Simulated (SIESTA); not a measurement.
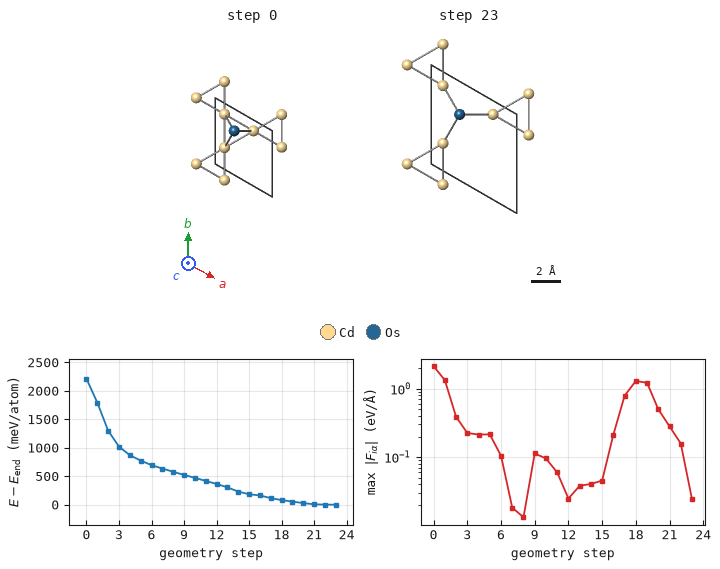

First and last geometry of a relaxation of solid Cd$_{3}$Os (a generated structure, set up in P-6m2), with the history of the run. The picture is a ball-and-stick view of the cell of the calculation, seen along the c axis.

The run lets cell and atoms move.

All numbers below come from SIESTA, Kohn-Sham DFT of a periodic cell, PBE, PseudoDojo 0.4 standard, converted to PSML.

Input file:
```python
from ase.io import read
from ase.calculators.siesta import Siesta
from ase.units import Ry, GPa
from ase.optimize import BFGS
from ase.filters import FrechetCellFilter

atoms = read("POSCAR")

fdf = {
    'SCFMustConverge': False,
    'OccupationFunction': 'FD',
    'ElectronicTemperature': '0.05 eV',
    'MaxSCFIterations': '120',
    'SCF.Mixer.Method': 'Pulay',
    'SCF.Mixer.Weight': '0.25',
    'SCF.Mixer.History': '8',
    'SCF.DM.Tolerance': '5.0e-05',
    'SCF.H.Tolerance': '1.0e-03 eV',
    'WriteForces': 'true',
    'Charge.Mulliken': 'end',
}
calc = Siesta(
    label="Cd3Os",
    command="siesta < PREFIX.fdf > PREFIX.out",
    pseudo_path="pseudos",
    pseudo_qualifier="",
    xc=('GGA', 'PBE'),
    basis_set="DZP",
    mesh_cutoff=800 * Ry,
    energy_shift=0.002 * Ry,
    kpts=[5, 5, 4],
    spin="non-polarized",
    fdf_arguments=fdf,
)
atoms.calc = calc

opt = BFGS(FrechetCellFilter(atoms), trajectory="relax.traj")
converged = opt.run(fmax=0.04, steps=40)
print("converged:", converged)
print("cell (A):", atoms.cell.cellpar().round(5))
print("scaled positions:")
print(atoms.get_scaled_positions().round(6))
print(f"energy = {atoms.get_potential_energy():.6f} eV")
free = atoms.get_potential_energy(force_consistent=True)
print(f"free energy = {free:.6f} eV")
print("forces (eV/A):")
print(atoms.get_forces(apply_constraint=False).round(6))
print("stress (GPa, Voigt order, tension positive):", (atoms.get_stress() / GPa).round(4))
```

Command:
```bash
python run.py
```

**Read the history and describe the run.**

It converged. The energy falls by 2213 meV per atom in 23 geometry steps. Largest force component: 2.1 eV/Å at the start, 0.024 eV/Å at the end. Pressure: 31.47 GPa at the start and 0.10 GPa at the end. The largest moves relative to the cell, 0.30 Å, are those of Cd atoms. Os stays in place. The volume changes by +22.5 %, with a = b 4.694 → 7.030 Å (+49.8 %), c 5.175 → 2.826 Å (−45.4 %). Some distances before and after: Os–Os 5.175 → 2.826 Å, Cd–Cd 5.175 → 2.826 Å, Cd–Cd 2.381 → 4.094 Å, Cd–Cd 2.313 → 2.936 Å. Near contacts open, among them: Cd–Cd (2.38 → 4.09 Å). Among the angles between lasting bonds that change: Os–Cd–Os 124.0° → 61.7°, Cd–Os–Cd 124.0° → 61.7°, Cd–Cd–Os 114.0° → 138.0°. The space group stays P-6m2 (No. 187). Cost: 17 min on 1 thread of INTEL(R) XEON(R) PLATINUM 8581C CPU @ 2.30GHz (Emerald Rapids), on a shared host, peak memory 0.49 GiB.
